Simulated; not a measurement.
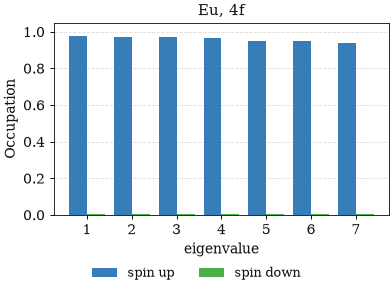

Eigenvalues of the local occupation matrix of the f shell (Löwdin-orthogonalised atomic projectors).

The material is EuGa₂, space group P6/mmm (No. 191), 3 atoms in the cell.

Method: DFT PBEsol, scalar-relativistic, plane waves, PAW, spin-polarised, 9×9×8 k mesh, 420 eV cutoff, Gaussian smearing of 0.05 eV.

Q: What configuration do these occupations show?

A: Counting eigenvalues over 0.6 as filled, Eu has 7 filled f states (f⁷), 7 up and 0 down; the eigenvalues sum to 6.8.

The run may have settled in a state above the lowest, so this need not be the ground state. Spin-orbit coupling is left out, which matters for Eu. Open shells can settle in several states, and this one need not be the lowest.

Timing: the PBEsol cell relaxation behind this (3 atoms in its input) took 8.5 s of wall time on 8 threads of Arm Neoverse V1, with a peak memory of 0.58 GiB. The host was shared, so the time is rough. The program was a development build.
